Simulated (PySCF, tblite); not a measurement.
# C₄H₃FNSe radical: geometry, infrared bands and EPR parameters

What infrared bands and EPR parameters should C₄H₃FNSe radical (`Nc1c[se][c]c1F`) show?

Programs: tblite 0.8.0 and PySCF 2.14.0, with density-fitted response routines of our own. Each step states its level of theory. These are calculated values for one molecule in the gas phase, unless marked as measured. Atoms count from 0, in the outputs and in this text.

## 1. Starting geometry

10 atoms, charge 0, multiplicity 2; geometry from: force field or distance geometry start.

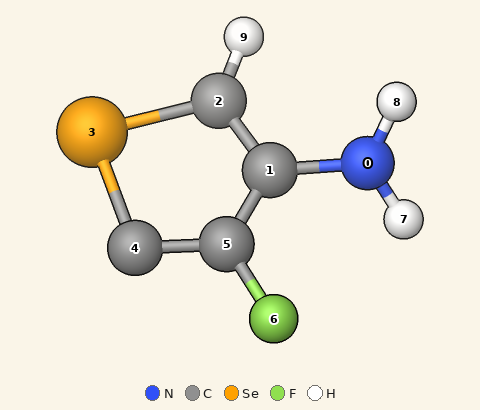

As it starts; nitrogen blue, carbon grey, selenium orange, fluorine green, hydrogen white, atoms numbered; sticks join atoms by distance.

## 2. Relaxing the molecule with GFN2-xTB

Job settings and geometry (Å):

```
{"job": {"kind": "relax", "xc": "GFN2-xTB", "basis": "xTB"}, "charge": 0, "multiplicity": 2}
N     -1.554100     0.084800     0.025200
C     -0.107200     0.045000    -0.008800
C      0.616100     1.202400     0.039100
Se     2.504700     0.794800    -0.019500
C      1.926800    -1.090000    -0.068600
C      0.571900    -1.105700    -0.057800
F     -0.087700    -2.339200    -0.097300
H     -2.026600    -0.610100     0.620400
H     -2.046400     0.812000    -0.541500
H      0.211500     2.210900     0.086200
```

Run with:

```bash
> OMP_NUM_THREADS=1 python probes_run.py task.json out
```

The driver reads the jobs from task.json and runs them one after another.

What it wrote:

```text
step      E/eV     max force
  0    -564.83766    6.120
  1    -565.35485    1.351
  2    -565.43200    0.826
  3    -565.48604    0.426
  4    -565.49702    0.310
  5    -565.51017    0.300
  6    -565.51972    0.394
  7    -565.53414    0.325
  8    -565.54137    0.246
  9    -565.54871    0.234
 10    -565.55716    0.301
 11    -565.56799    0.360
 12    -565.57991    0.407
 13    -565.59282    0.449
 14    -565.60457    0.358
 15    -565.61494    0.339
 16    -565.62589    0.268
 17    -565.62478    0.885
 18    -565.63776    0.245
 19    -565.64060    0.168
 20    -565.64430    0.108
 21    -565.64532    0.110
 22    -565.64663    0.072
 23    -565.64699    0.049
 24    -565.64727    0.039
 25    -565.64750    0.045
 26    -565.64775    0.053
 27    -565.64791    0.037
 28    -565.64799    0.022
 29    -565.64804    0.026
 30    -565.64811    0.036
 31    -565.64821    0.039
 32    -565.64830    0.027
 33    -565.64838    0.026
 34    -565.64844    0.022
 35    -565.64850    0.023
 36    -565.64854    0.017
 37    -565.64856    0.009
```

Relaxation path: (not every step is listed)

```
step  energy from step 0 (eV)  largest force (eV/Å)
   0                   0.0000                6.1204
   1                  -0.5172                1.3511
   2                  -0.5943                0.8257
   3                  -0.6484                0.4257
   4                  -0.6594                0.3096
   5                  -0.6725                0.3003
   6                  -0.6821                0.3937
   7                  -0.6965                0.3248
   8                  -0.7037                0.2455
  10                  -0.7195                0.3013
  12                  -0.7423                0.4072
  14                  -0.7669                0.3583
  16                  -0.7882                0.2685
  18                  -0.8001                0.2448
  20                  -0.8066                0.1076
  22                  -0.8090                0.0718
  24                  -0.8096                0.0387
  26                  -0.8101                0.0526
  28                  -0.8103                0.0218
  30                  -0.8104                0.0364
  32                  -0.8106                0.0273
  33                  -0.8107                0.0260
  34                  -0.8108                0.0219
  35                  -0.8108                0.0227
  36                  -0.8109                0.0167
  37                  -0.8109                0.0095
```

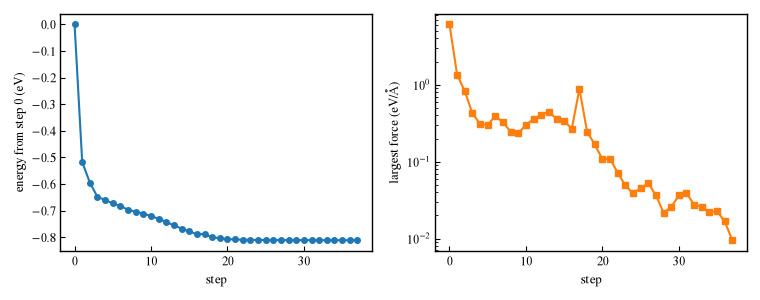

Energy and force, step by step.

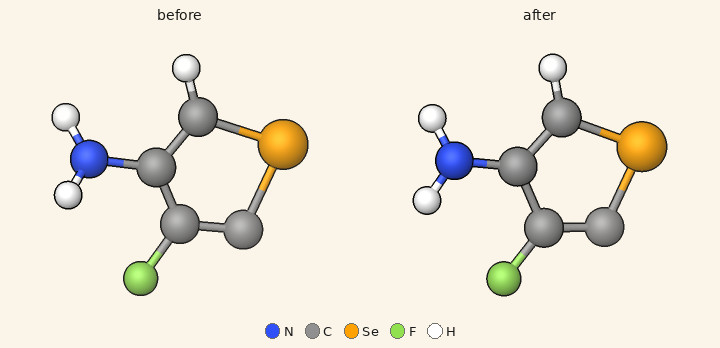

Before and after, at one scale.

Close pairs (by a distance rule), those that changed most:

```
  bond  before (Å)  after (Å)  change (Å)
 C1–C5       1.337      1.447      +0.110
Se3–C4       1.972      1.865      -0.107
 N0–C1       1.448      1.362      -0.086
C2–Se3       1.933      1.849      -0.083
 C5–F6       1.399      1.350      -0.049
 N0–H8       1.045      1.006      -0.039
 N0–H7       1.030      1.008      -0.022
 C2–H9       1.088      1.074      -0.013
```

The end geometry stands in the next job.

## 3. Infrared spectrum with GFN2-xTB

Job settings and geometry (Å):

```
{"job": {"kind": "ir", "xc": "GFN2-xTB", "basis": "xTB"}, "charge": 0, "multiplicity": 2}
N     -1.532186     0.100209     0.145898
C     -0.170979     0.101278     0.102852
C      0.637716     1.208913     0.002391
Se     2.429580     0.754977    -0.059347
C      1.897344    -1.030062    -0.155294
C      0.576641    -1.136286     0.058047
F     -0.118088    -2.294092     0.055765
H     -1.986132    -0.799246     0.114175
H     -2.030593     0.868595    -0.271325
H      0.305580     2.230367    -0.015689
```

What it wrote:

```text
mode    cm-1     km/mol
  1     186.5      2.25
  2     233.8      5.89
  3     254.8      4.34
  4     346.3     31.47
  5     355.5     54.33
  6     370.6      2.32
  7     404.3      9.39
  8     478.5    374.49
  9     538.6      2.49
 10     569.0      2.84
 11     651.4     47.44
 12     664.4     83.21
 13     732.3      6.72
 14     835.8     35.34
 15    1013.1      5.72
 16    1108.8    119.43
 17    1127.5     88.61
 18    1307.4     43.43
 19    1452.1      5.96
 20    1512.5    331.25
 21    1555.9     38.87
 22    3124.5      7.49
 23    3450.7     56.83
 24    3509.0     16.52
```

Which atoms move in the most intense modes:

```
cm⁻¹  km/mol                               atoms
 356    54.3           H8 33 %, F6 12 %, N0 10 %
 478   374.5           H7 57 %, H8 21 %, N0 16 %
 651    47.4                    H9 54 %, C4 25 %
 664    83.2                    C4 49 %, H9 27 %
1109   119.4           H9 40 %, C5 27 %, C2 11 %
1128    88.6  C5 29 %, C2 21 %, H9 15 %, N0 13 %
1512   331.2           C1 41 %, N0 19 %, C5 12 %
3451    56.8                    H7 56 %, H8 41 %
```

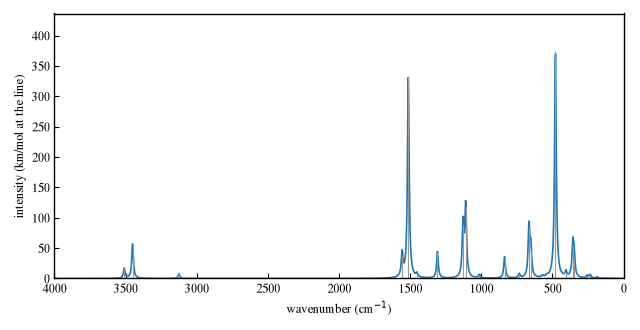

The infrared spectrum from these modes, unscaled. Lines are broadened to a width of 14 cm⁻¹ (Lorentzian).

## 4. EPR parameters: B3LYP/def2-TZVP-core+pcH-1

Settings changed since step 3:

```diff
@@ -1,2 +1,2 @@
-{"job": {"kind": "ir", "xc": "GFN2-xTB", "basis": "xTB"}, "charge": 0, "multiplicity": 2}
+{"job": {"kind": "epr", "basis": "pcH-1"}, "charge": 0, "multiplicity": 2}
 N     -1.532186     0.100209     0.145898
```

With the program's defaults for keys left out, this is: UKS B3LYP, def2-TZVP-core on Se, pcH-1 on C F H N, non-relativistic, mean-field spin-orbit, GIAO.

What it wrote:

```text
UKS, coarse grid
  cycle   1  E = -2710.16128714  |g| = 1.53e+00
  cycle   2  E = -2709.70284554  |g| = 1.18e+00
  cycle   3  E = -2709.59288218  |g| = 1.17e+00
  cycle   4  E = -2710.26215214  |g| = 3.52e-01
  cycle   5  E = -2710.29755537  |g| = 1.88e-01
  cycle   6  E = -2710.31777673  |g| = 3.59e-02
  cycle   7  E = -2710.31843159  |g| = 2.73e-02
  cycle   8  E = -2710.31886525  |g| = 1.67e-02
  cycle   9  E = -2710.31905312  |g| = 1.13e-02
  cycle  10  E = -2710.31919607  |g| = 6.05e-03
  cycle  11  E = -2710.31923322  |g| = 2.40e-03
  cycle  12  E = -2710.31923926  |g| = 1.05e-03
  cycle  13  E = -2710.31924163  |g| = 5.31e-04
UKS, final grid
  cycle   1  E = -2710.31932116  |g| = 6.97e-04
  cycle   2  E = -2710.31932033  |g| = 1.64e-03
  cycle   3  E = -2710.31932170  |g| = 2.60e-04
  cycle   4  E = -2710.31932179  |g| = 2.92e-04
  cycle   5  E = -2710.31932203  |g| = 1.72e-04
  cycle   6  E = -2710.31932212  |g| = 8.07e-05
  cycle   7  E = -2710.31932215  |g| = 1.98e-05
  cycle   8  E = -2710.31932215  |g| = 1.09e-05
E = -2710.31932215 Eh   <S^2> = 0.7583 (exact 0.7500)
g shifts (ppm)      1          2          3
  rmc          -172       -172       -172
  gc             21          2          5
  oz_so      -18114       1681      23127
  total      -18187       1519      23037
hyperfine (MHz)  atom isotope    a_iso     a_fc   dipolar eigenvalues
    0   14N       0.42       0.41     -2.57     -2.48      5.05
    1   13C      29.15      28.78     -6.21     -4.12     10.33
    2   13C      29.34      28.75    -11.74     -8.51     20.25
    3  77Se     132.59     128.22    -52.60    -41.39     93.98
    4   13C     435.38     436.18    -64.34    -52.68    117.02
    5   13C      -7.46      -7.52    -18.25     -1.97     20.23
    6   19F      18.33      19.89    -42.75     -3.24     45.98
    7    1H       0.79       0.78     -2.85     -1.63      4.48
    8    1H      -3.55      -3.54     -3.19     -0.92      4.11
    9    1H      11.42      11.35     -5.60     -1.48      7.08
```

It took 2.1 min on 1 thread of Arm Neoverse V2, shared host; peak memory 1.1 GiB.

Principal g values 1.98413, 2.00384, 2.02536; g(iso) = 2.00444, against 2.00232 for a free electron.

Mean a(iso) over the nuclei that a row names, and the largest dipolar term of the row (other rows stand at the frozen geometry):

```
nuclei  isotope  a(iso) (MHz)  a(iso) (G, at g = 2.0023)  largest dipolar term (MHz)
    C4      13C         435.4                      155.4                       117.0
   Se3     77Se         132.6                       47.3                        94.0
    C2      13C          29.3                       10.5                        20.3
    C1      13C          29.1                       10.4                        10.3
    F6      19F          18.3                        6.5                        46.0
    H9       1H          11.4                        4.1                         7.1
    C5      13C          -7.5                       -2.7                        20.2
H7, H8       1H          -1.4                       -0.5                         4.5
    N0      14N           0.4                        0.1                         5.0
```

Mulliken spin populations:

```
atom  value (e)
  N0       0.04
  C1       0.04
  C2       0.10
 Se3       0.04
  C4       0.85
  C5      -0.08
  F6       0.00
  H7       0.00
  H8       0.00
  H9       0.00
```

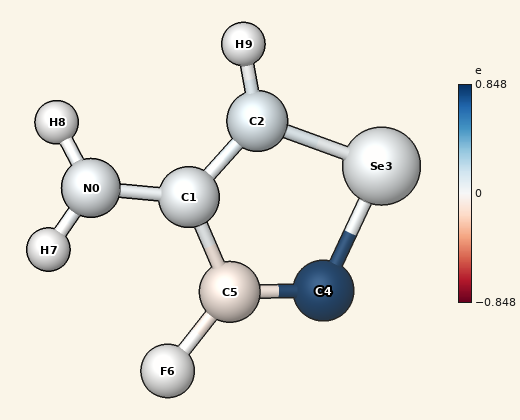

Mulliken spin populations, as colours on the atoms.

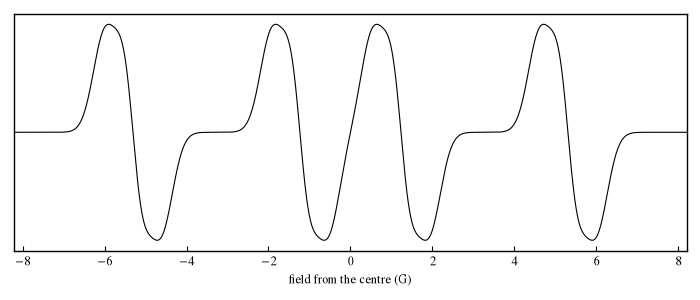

First-order isotropic spectrum (first derivative, main isotopes with spin only, couplings over 0.8 MHz, Gaussian width 0.3 G; couplings of the frozen geometry, rotation of groups not averaged beyond the rows shown).

The fields below are evaluated on a grid from the run's orbitals.

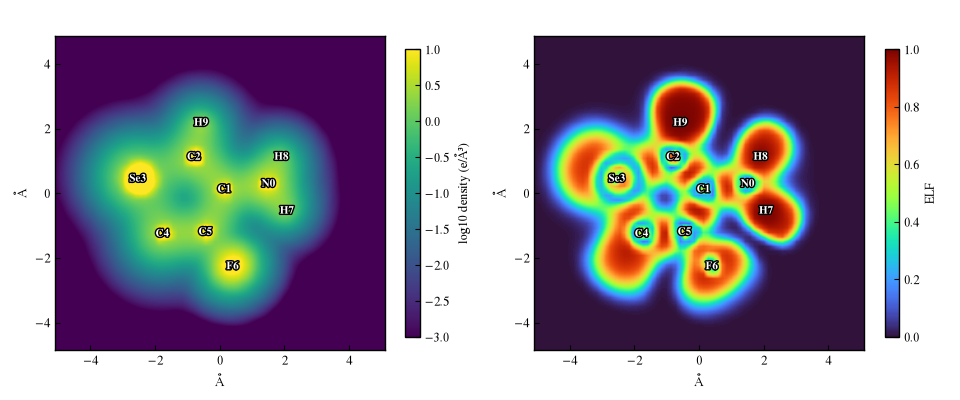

Density (left) and ELF (right) in a plane through or near 10 of the atoms.

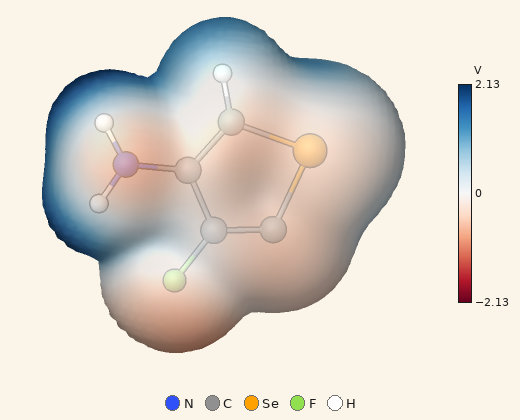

Electrostatic potential on the surface of density 0.002 e/bohr³; red is low, blue high. It runs from -0.90 V near C4 to 2.13 V near H8.

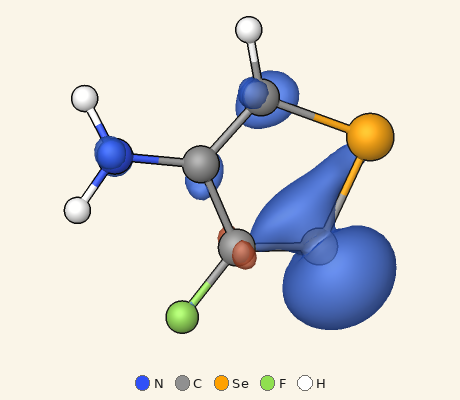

Spin density at ±0.05 e/Å³ (alpha excess blue, beta excess red).

## 5. What came out

| quantity | value |
| --- | --- |
| strongest single infrared mode (GFN2-xTB) | 478 cm⁻¹, 374 km/mol |
| zero-point energy (GFN2-xTB) | 36.9 kcal/mol |
| g(iso) (B3LYP) | 2.00444 |
| ⟨S²⟩ | 0.758 (exact 0.75) |
| largest a(iso) (averaged by class) | 13C on C4, 435.4 MHz |
| potential on the surface of density 0.002 e/bohr³, 1st and 99th percentile | -0.90 V and 2.13 V |

**Reading.** Relaxing lowered the energy by 0.811 eV in 37 steps; the close pair that moved most is C1–C5, from 1.337 to 1.447 Å. All 24 modes are real, so the xTB geometry is a minimum. The strongest single mode, at 478 cm⁻¹, moves mainly H7. Unscaled tight-binding wavenumbers are off by several per cent, some by more. Its intensities can rank the bands wrongly. C4 carries the largest spin population, 0.85 e. The isotropic g lies 2.1 ppt above the free-electron value. The hyperfine terms hold no scalar relativity, which the heavier nuclei need. The conformer search found further structures of the same energy, which may be mirror or relabelled copies of this one.
